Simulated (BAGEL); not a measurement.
# SiH2SCl (SMILES S[SiH]Cl) at CASCI(8 orbitals)/STO-3G (density fitting with svp-jkfit, 2 roots)

Aim: the vertical doublet–quartet gap of SiH2SCl at CASCI(8 orbitals)/STO-3G (density fitting with svp-jkfit, 2 roots), from 2 runs. 

The calculation is run with BAGEL 1.2.2.

6 further runs of the same task are left out: 6 set aside as unsound or not needed.

**1. The structure to begin with**

SiH2SCl: 5 atoms, total charge 0, spin state doublet. As SMILES, `S[SiH]Cl`. The coordinates come from a PBE0-D4/def2-TZVP relaxation. This is one conformer, not always the lowest.

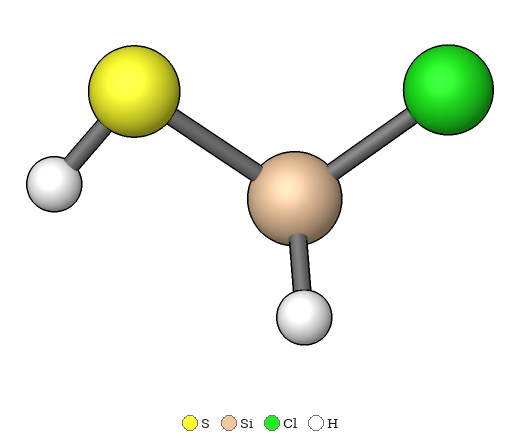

The structure, seen from a chosen angle (sulfur yellow, silicon light orange, chlorine green, hydrogen white).

**2. A single-point energy at CASCI(8 orbitals)/STO-3G (density fitting with svp-jkfit, 2 roots)**

File calc.json:

```json
{ "bagel": [

{
  "title": "molecule",
  "basis": "sto-3g",
  "df_basis": "svp-jkfit",
  "angstrom": false,
  "geometry": [
    { "atom": "S", "xyz": [ -2.81474706,  0.27344337, -0.20862576 ] },
    { "atom": "Si", "xyz": [  1.19714150,  0.16232747, -0.56011482 ] },
    { "atom": "Cl", "xyz": [  2.50218636,  3.45215168,  1.03084560 ] },
    { "atom": "H", "xyz": [ -3.08592276, -2.03523504, -1.23947137 ] },
    { "atom": "H", "xyz": [  2.29563930, -1.99158236,  0.89913169 ] }
  ]
},
{ "title": "hf", "charge": 1 },
{ "title": "fci", "nstate": 2, "ncore": 21, "nspin": 1, "norb": 8 }

]}
```

On the command line:

```console
$ BAGEL_NUM_THREADS=1 BAGEL calc.json > calc.out
```

What it wrote:

```text
* using 1 threads per process

  ===============================================================
  ===============================================================

  *** Geometry ***

  { "atom" : "S", "xyz" : [     -2.814747,      0.273443,     -0.208626 ] },
  { "atom" : "Si", "xyz" : [      1.197142,      0.162327,     -0.560115 ] },
  { "atom" : "Cl", "xyz" : [      2.502186,      3.452152,      1.030846 ] },
  { "atom" : "H", "xyz" : [     -3.085923,     -2.035235,     -1.239471 ] },
  { "atom" : "H", "xyz" : [      2.295639,     -1.991582,      0.899132 ] },

  Number of auxiliary basis functions:      420

  Since a DF basis is specified, we compute 2- and 3-index integrals:
    o Being stored without compression. Storage requirement is 0.003 GB

  Number of basis functions:       29
  Number of electrons      :       49

    * METHOD: MOLECULE                             0.08

  *** RHF ***

  === Nuclear Repulsion ===
   182.3036215186

      * DIIS with orbital gradients will be used.

  === RHF iteration (sto-3g) ===
      0      -1134.19032835          0.01729979           0.01
      1      -1134.28883512          0.00946559           0.01
      2      -1134.31899353          0.00111220           0.01
      3      -1134.31979748          0.00043332           0.01
      4      -1134.32000457          0.00014865           0.01
      5      -1134.32003589          0.00004735           0.01
      6      -1134.32003943          0.00001903           0.01
      7      -1134.32004007          0.00000669           0.01
      8      -1134.32004014          0.00000229           0.01
      9      -1134.32004014          0.00000125           0.01
     10      -1134.32004014          0.00000034           0.01
     11      -1134.32004014          0.00000012           0.01
     12      -1134.32004014          0.00000004           0.01
     13      -1134.32004014          0.00000001           0.01
     14      -1134.32004014          0.00000001           0.01
    * SCF iteration converged.

    * Permanent dipole moment:
           (    0.100153,     2.064859,     1.214063) a.u.

    * METHOD: HF                                   0.22

  ---------------------------
        FCI calculation
  ---------------------------

  Performs exactly the same way as Knowles & Handy 1984 CPL

  o alpha-beta strings
      length:           126
  o size of the space
      determinant space:  3920
      spin-adapted space: 2352

  o single displacement lists (alpha)
      length:          1400
  o single displacement lists (beta)
      length:          1008

     guess   0:   closed 111.....             open ...1....
     guess   1:   closed 11.1....             open ..1.....

  === FCI iteration ===

      0  0     -1134.52153222     1.78e-03      0.00
      0  1     -1134.29535438     3.38e-03      0.00

      1  0     -1134.53649286     5.60e-04      0.00
      1  1     -1134.36865236     1.34e-03      0.00

      2  0     -1134.53747846     1.69e-04      0.00
      2  1     -1134.37658713     5.97e-04      0.00

      3  0     -1134.53756236     4.94e-05      0.00
      3  1     -1134.37791807     2.27e-04      0.00

      4  0     -1134.53756926     1.45e-05      0.00
      4  1     -1134.37811757     8.49e-05      0.00

      5  0     -1134.53756982     4.00e-06      0.00
      5  1     -1134.37814511     2.95e-05      0.00

      6  0     -1134.53756986     1.12e-06      0.00
      6  1     -1134.37814822     1.19e-05      0.00

      7  0     -1134.53756986     3.04e-07      0.00
      7  1     -1134.37814866     4.52e-06      0.00

      8  0     -1134.53756986     7.86e-08      0.00
      8  1     -1134.37814873     1.46e-06      0.00

      9  0     -1134.53756986     2.18e-08      0.00
      9  1     -1134.37814874     4.59e-07      0.00

     10  0     -1134.53756986     6.67e-09      0.00
     10  1     -1134.37814874     1.62e-07      0.00

     11  0     -1134.53756986     2.09e-09      0.00
     11  1     -1134.37814874     6.65e-08      0.00

     12  0     -1134.53756986     5.98e-10      0.00
     12  1     -1134.37814874     2.67e-08      0.00

     13  0     -1134.53756986     1.56e-10      0.00
     13  1     -1134.37814874     8.53e-09      0.00

     14  0 *   -1134.53756986     4.12e-11      0.00
     14  1     -1134.37814874     2.68e-09      0.00

     15  0 *   -1134.53756986     2.97e-11      0.00
     15  1     -1134.37814874     8.57e-10      0.00

     16  0 *   -1134.53756986     2.89e-11      0.00
     16  1     -1134.37814874     2.89e-10      0.00

     17  0 *   -1134.53756986     2.88e-11      0.00
     17  1 *   -1134.37814874     9.02e-11      0.00

     * ci vector, state   0, <S^2> = 0.7500
       222a....     0.9838235248
       a222....    -0.0943322899
       22a2....     0.0773255255
       22ba.a..    -0.0535236652

     * ci vector, state   1, <S^2> = 0.7500
       22a2....     0.8858532379
       22ab.a..     0.2096981018
       22aa.b..     0.2059529131
       a222....    -0.1779975679
       222..a..    -0.1744579532
       2ba2.a..     0.1028873857
       2aa2.b..    -0.0969414239
       2a22....     0.0924146590
       222a....    -0.0665037593
       2a2a.b..     0.0562138338

    * METHOD: FCI                                  0.04

  ===============================================================
```

Wall time 0.64 s (1 thread of Intel Xeon 6975P-C (Granite Rapids), shared host); peak memory 0.14 GiB.

**3. The quartet**

File input.json:

```json
{ "bagel" : [

{
  "title" : "molecule",
  "basis" : "sto-3g",
  "df_basis" : "svp-jkfit",
  "angstrom" : false,
  "geometry" : [
    { "atom" : "S", "xyz" : [ -2.81474706,  0.27344337, -0.20862576 ] },
    { "atom" : "Si", "xyz" : [  1.19714150,  0.16232747, -0.56011482 ] },
    { "atom" : "Cl", "xyz" : [  2.50218636,  3.45215168,  1.03084560 ] },
    { "atom" : "H", "xyz" : [ -3.08592276, -2.03523504, -1.23947137 ] },
    { "atom" : "H", "xyz" : [  2.29563930, -1.99158236,  0.89913169 ] }
  ]
},
{ "title" : "hf", "charge" : 1 },
{ "title" : "fci", "nstate" : 2, "ncore" : 21, "nspin" : 3, "norb" : 8 }

]}
```

On the command line:

```console
$ BAGEL_NUM_THREADS=1 BAGEL input.json > input.out
```

What it wrote:

```text
* using 1 threads per process

  ===============================================================
  ===============================================================

  *** Geometry ***

  { "atom" : "S", "xyz" : [     -2.814747,      0.273443,     -0.208626 ] },
  { "atom" : "Si", "xyz" : [      1.197142,      0.162327,     -0.560115 ] },
  { "atom" : "Cl", "xyz" : [      2.502186,      3.452152,      1.030846 ] },
  { "atom" : "H", "xyz" : [     -3.085923,     -2.035235,     -1.239471 ] },
  { "atom" : "H", "xyz" : [      2.295639,     -1.991582,      0.899132 ] },

  Number of auxiliary basis functions:      420

  Since a DF basis is specified, we compute 2- and 3-index integrals:
    o Being stored without compression. Storage requirement is 0.003 GB

  Number of basis functions:       29
  Number of electrons      :       49

    * METHOD: MOLECULE                             0.08

  *** RHF ***

  === Nuclear Repulsion ===
   182.3036215186

      * DIIS with orbital gradients will be used.

  === RHF iteration (sto-3g) ===
      0      -1134.19032835          0.01729979           0.01
      1      -1134.28883512          0.00946559           0.01
      2      -1134.31899353          0.00111220           0.01
      3      -1134.31979748          0.00043332           0.01
      4      -1134.32000457          0.00014865           0.01
      5      -1134.32003589          0.00004735           0.01
      6      -1134.32003943          0.00001903           0.01
      7      -1134.32004007          0.00000669           0.01
      8      -1134.32004014          0.00000229           0.01
      9      -1134.32004014          0.00000125           0.01
     10      -1134.32004014          0.00000034           0.01
     11      -1134.32004014          0.00000012           0.01
     12      -1134.32004014          0.00000004           0.01
     13      -1134.32004014          0.00000001           0.01
     14      -1134.32004014          0.00000001           0.01
    * SCF iteration converged.

    * Permanent dipole moment:
           (    0.100153,     2.064859,     1.214063) a.u.

    * METHOD: HF                                   0.21

  ---------------------------
        FCI calculation
  ---------------------------

  Performs exactly the same way as Knowles & Handy 1984 CPL

  o alpha-beta strings
      length:            84
  o size of the space
      determinant space:  1568
      spin-adapted space: 1344

  o single displacement lists (alpha)
      length:          1120
  o single displacement lists (beta)
      length:           392

     guess   0:   closed 11......             open ..11.1..
     guess   1:   closed 11......             open ..11..1.

  === FCI iteration ===

      0  0     -1134.19431756     3.30e-03      0.00
      0  1     -1134.10362396     4.47e-03      0.00

      1  0     -1134.22490456     1.31e-03      0.00
      1  1     -1134.17501638     2.26e-03      0.00

      2  0     -1134.22833313     5.46e-04      0.00
      2  1     -1134.19082410     1.33e-03      0.00

      3  0     -1134.22878633     1.96e-04      0.00
[... 45 lines of this table left out ...]
     18  1     -1134.19844023     1.10e-10      0.00

     19  0 *   -1134.22884791     6.43e-11      0.00
     19  1 *   -1134.19844023     2.82e-11      0.00

     * ci vector, state   0, <S^2> = 3.7500
       22aa.a..     0.9160334645
       22aa..a.     0.2400774685
       a22a.a..    -0.2044815297
       22aa...a    -0.1450980852
       2aa2.a..     0.0845212376
       a2a2.a..     0.0808932362
       2aaa.2..     0.0770053200
       2a2a.a..     0.0558415581
       a22a..a.    -0.0530835261

     * ci vector, state   1, <S^2> = 3.7500
       22aa..a.     0.6444324028
       22aaa...     0.5771863054
       22aa...a    -0.3222139532
       22aa.a..    -0.2386041199
       a22a..a.    -0.1480499341
       a22aa...    -0.0883849112
       2baaaa..    -0.0876130746
       2aa2a...     0.0867129155
       22a.aa..    -0.0864169150
       2aaaab..     0.0797938032
       a22a...a     0.0711414706
       a2a2..a.     0.0513538128
       a22a.a..     0.0511704040

    * METHOD: FCI                                  0.03

  ===============================================================
```

It took 0.58 s on 1 thread of Intel Xeon 6975P-C (Granite Rapids), shared host; peak memory 0.14 GiB.

**4. Outcome**

At CASCI(8 orbitals)/STO-3G (density fitting with svp-jkfit, 2 roots), 21 inactive orbitals:

| quantity | value |
| --- | --- |
| doublet: energy of the lowest of 2 roots | -1134.53757 Eh |
| doublet: lowest excitation energy | 4.34 eV |
| quartet: energy of the lowest of 2 roots | -1134.22885 Eh |
| quartet: lowest excitation energy | 0.83 eV |
| vertical energy of the quartet above the doublet | 8.401 eV |

**Reading.** At this shape the quartet lies 8.40 eV (811 kJ/mol) above the doublet. In a minimal basis such a difference can be off by several eV, whatever the method. Excitation energies in a minimal basis are rough.
